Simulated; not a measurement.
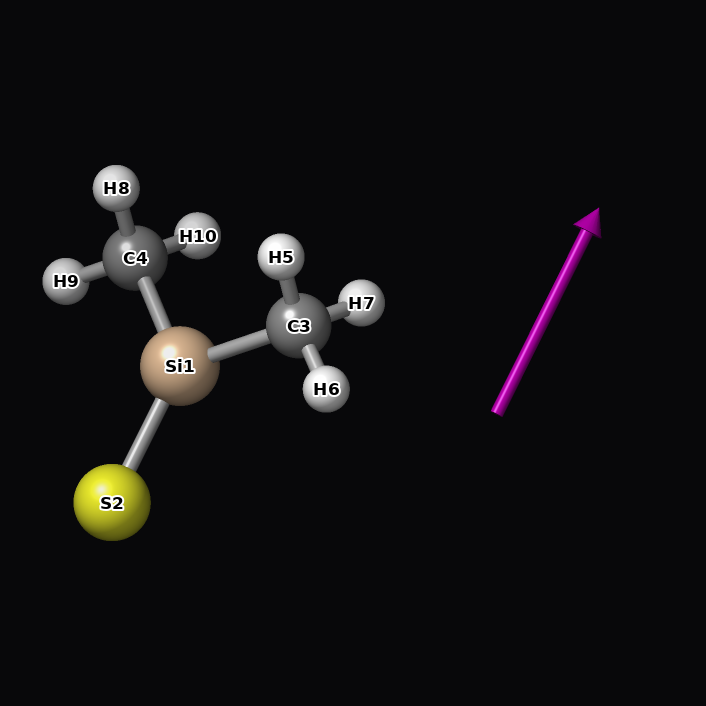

The arrow beside the molecule shows the direction of the dipole moment, from the negative to the positive end (its length means nothing). The geometry was computed by an optimisation with PBE0-D4/def2-TZVP. Properties computed with RKS PBE0-D4/def2-TZVP.

### How large is the dipole moment?

4.25 D; it points from the side of S2 to the side of H5, H7, H8, H10 (the outermost atoms at the two ends).

Run time: the PBE0-D4/def2-TZVP vibrational analysis behind this (10 atoms in its input) needed 91 s of wall time on 4 threads of Arm Neoverse V1. The host was shared, and the program was a development build.
